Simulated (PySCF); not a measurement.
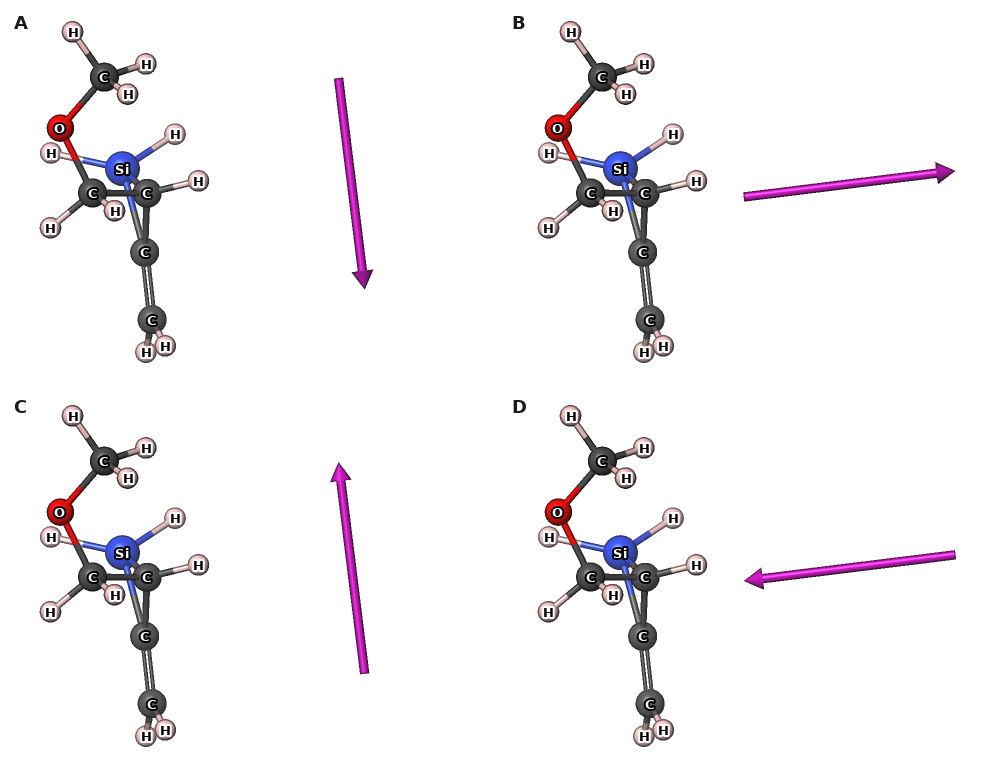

The same molecule four times, each with an arrow. The geometry was computed by an optimisation with GFN2-xTB. No frequency run is at hand to confirm it as a minimum. Level of theory: CAM-B3LYP/def2-SVPD, gas phase (PySCF 2.14.0).

Which arrow points along the dipole moment, from the negative to the positive end?

B. The dipole moment is 1.16 D.

The geometry is semi-empirical. Around Si such bond lengths and angles can be off by a tenth of an ångström or more and by several degrees, and values that hang on the shape move with them.

The TDDFT CAM-B3LYP/def2-SVPD run behind this (17 atoms in its input) took 96 s on one thread of Arm Neoverse N1, with a peak memory of 1.1 GiB. The host was shared with other jobs.
